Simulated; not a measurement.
**H$_{5}$OSi$_{3}$ (SMILES O1[SiH][SiH2][SiH2]1) (doublet): density, localisation and related maps**

Input

```
crystal:
  periodic: [false, false, false]
  atoms:
    - {symbol: O, position_ang: [0.354256, 2.141540, -0.146791]}
    - {symbol: Si, position_ang: [1.712201, 1.178963, 0.219135]}
    - {symbol: Si, position_ang: [0.800889, -0.602188, -1.050182]}
    - {symbol: Si, position_ang: [-0.701944, 1.219773, -1.104739]}
    - {symbol: H, position_ang: [2.961264, 1.883639, -0.233456]}
    - {symbol: H, position_ang: [0.403604, -1.814266, -0.273737]}
    - {symbol: H, position_ang: [1.455412, -1.006306, -2.332714]}
    - {symbol: H, position_ang: [-2.031598, 1.059440, -0.446957]}
    - {symbol: H, position_ang: [-0.884542, 1.858810, -2.441062]}
basis:
  gaussian:
    orbitals: def2-TZVPD
hamiltonian:
  xc: pbe0
magnetization:
  spin_polarized: true
  initial_magnetization: 1
output: {forces: true, orbitals: {seedname: orbitals}}
```

Launched as:

```sh
dft run input.yaml --threads 2 --pin off --max-ram 4350MiB --events-out events.jsonl --progress --plain --runs-dir runs
```

Geometry: PBE0-D3(BJ)/def2-SVP.

Method: isolated molecule in a Gaussian basis; Kohn-Sham density functional theory, functional PBE0.

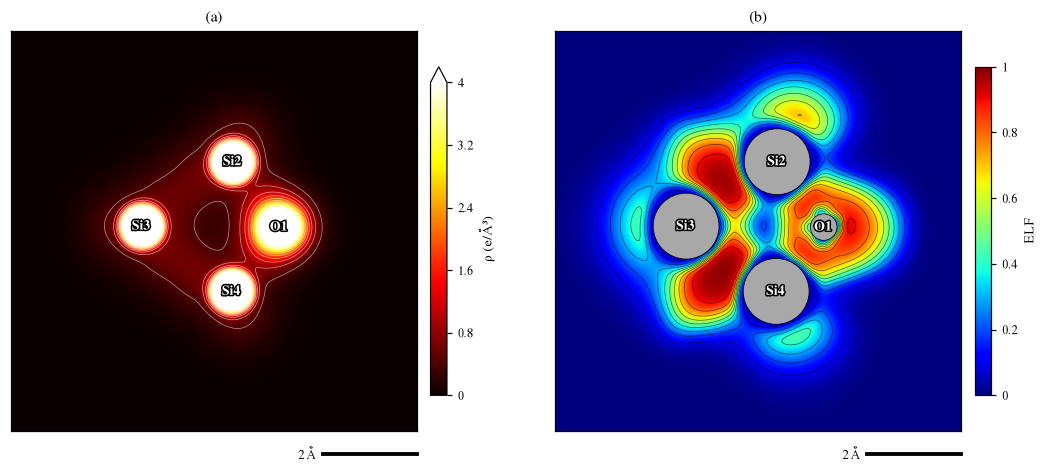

Figure 1. (a) electron density; (b) ELF on the plane of atoms Si2, O1 and Si4. Grey discs cover the atomic cores in the ELF map.

### Read the bonding off the picture.

The plane passes through O and Si nuclei. Si–O (1.70 Å): ρ at the midpoint is about 1.1 e/Å³; the ELF peaks at about 0.85 between the atoms: a polar covalent bond. Si–Si (2.36 Å): ρ at the midpoint is about 0.6 e/Å³; the ELF peaks at about 0.95 between the atoms (localised, covalent bonding). The ELF also peaks beside O1, away from the bonds: non-bonding electrons, paired or unpaired.

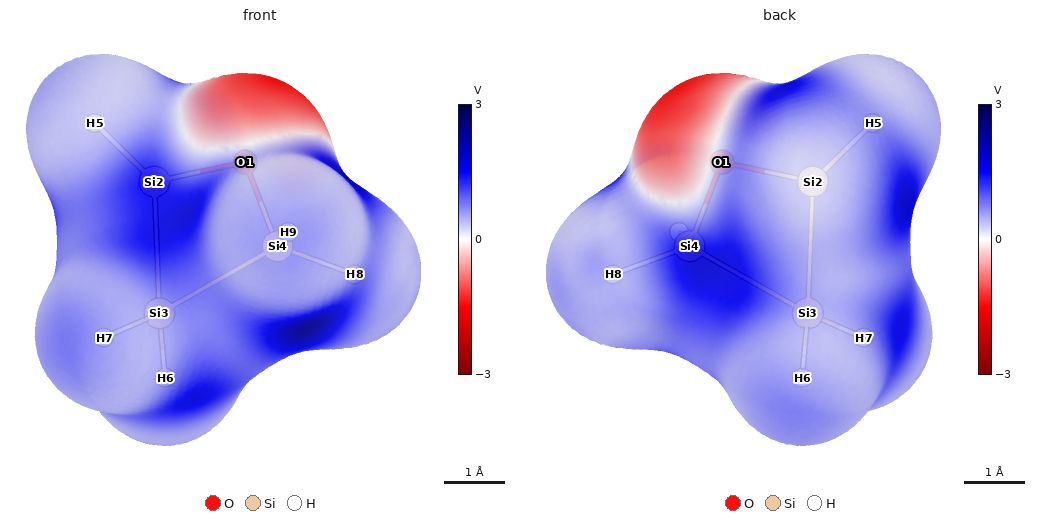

Figure 2. The electrostatic potential painted on the density surface at 0.004 e/bohr³, seen from the front and from behind; the colour scale runs from red (negative) to blue (positive).

### Where is the surface potential most negative and most positive?

The most negative region (about −1.4 V) lies over O1, the most positive (about +2.3 V) over Si4. O1 is a likely acceptor of a hydrogen bond.

### How polar is the molecule by this calculation?

Its dipole moment is 1.18 D.

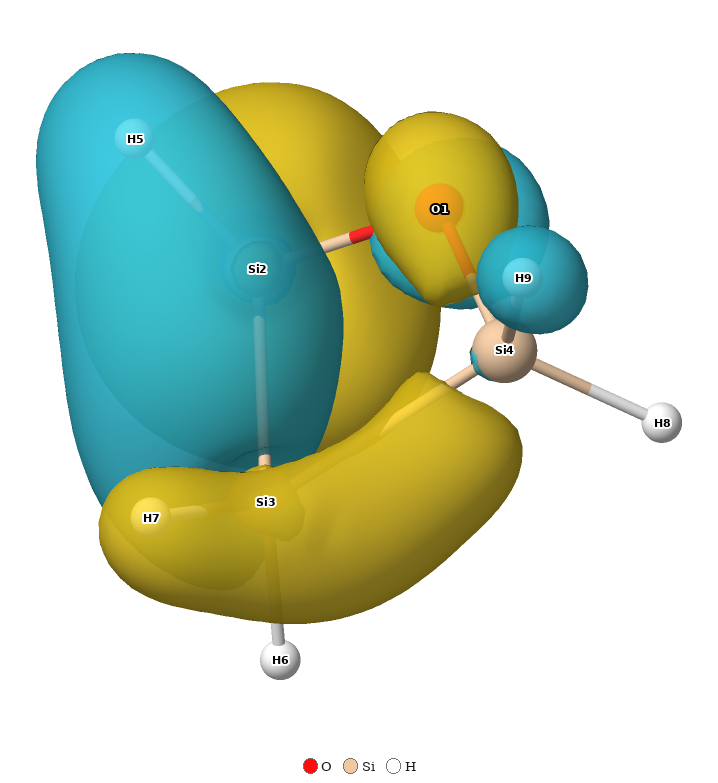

Figure 3. The HOMO (α) at ±0.08 Å⁻³ᐟ² (yellow and cyan are the two phases), seen at a tilt.

### What is the character of this orbital?

Its weight (Hirshfeld) is mainly on Si2 (about 60 %), Si3 (about 15 %) and O1 (about 10 %). Its energy is −5.93 eV.

The run behind this (9 atoms in its input) took 6.3 s of wall time on 2 threads of Intel Xeon 6975P-C (Granite Rapids). The host was shared with other jobs. The program was a development build.
